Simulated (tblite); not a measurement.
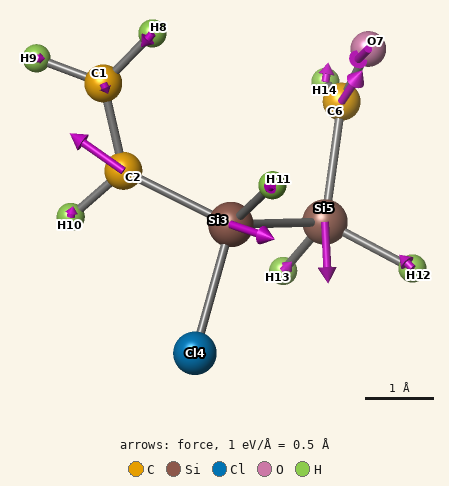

Starting geometry of C₃H₇ClOSi₂ with the computed forces as purple arrows. The picture is a ball-and-stick view, seen at a tilt.

The calculation used GFN2-xTB geometry optimisation, gas phase in tblite 0.8.0. 

**What follows when this structure is relaxed?**

It isn't relaxed: the largest force vector, on C2, is 1.97 eV/Å. The final displacements have little in common with the starting forces (cosine between the two patterns 0.15). The atom that moves furthest after the best rigid fit is H14 (1.08 Å). Largest moves by element: H 1.08 Å, O 0.75 Å, C 0.29 Å, Cl 0.18 Å, Si 0.15 Å. Among the contacts that change: C2–Si3 1.822 → 1.888 Å, Si5–C6 1.860 → 1.920 Å, Si5–H12 1.499 → 1.470 Å, Si3–H11 1.493 → 1.469 Å. Among the angles between lasting bonds that change: C6–Si5–H12 111.9° → 104.5°, Si3–Si5–H13 110.4° → 117.3°, Si3–Si5–H12 111.7° → 118.0°. Among other motions, groups turn about Si5–C6 by about 60°, C2–Si3 by about 35°. The energy falls by 24.4 kJ/mol in 160 geometry steps. The run took 2.2 s on 1 thread of Arm Neoverse N1, on a shared host.
